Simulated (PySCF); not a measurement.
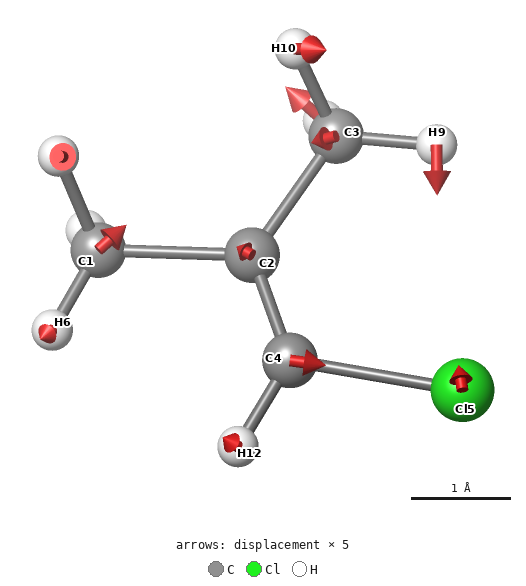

This is a relaxation of C4H7Cl. The starting structure is drawn; red arrows show the displacements, magnified 5 times. The two geometries are superimposed by the best rigid fit.

Style: ball-and-stick. Shown at a tilt.

The start comes from MMFF94s. Its atoms were then displaced at random by about 0.03 Å.

Theory: PBE0-D3(BJ)/def2-SVP geometry optimisation, gas phase in PySCF. 

Atoms of which element are displaced furthest, and by how much?

Answer. Hydrogen: up to 0.11 Å, against 0.08 Å for carbon.

Describe the change and its energy.

Answer. The largest move after the best rigid fit is that of an H atom, 0.11 Å. Largest moves by element: H 0.11 Å, C 0.08 Å, Cl 0.06 Å. Some distances before and after: C–H 0.986 → 1.099 Å, C–Cl 1.825 → 1.730 Å, C–C 1.587 → 1.499 Å, C–C 1.270 → 1.339 Å. Among the angles between lasting bonds that change: C–C–H 131.1° → 122.5°, Cl–C–H 106.5° → 112.8°, H–C–H 113.9° → 108.2°. The energy falls by 0.910 eV in 8 geometry steps. Cost: 36 s on 1 thread of Arm Neoverse V1 (shared host).
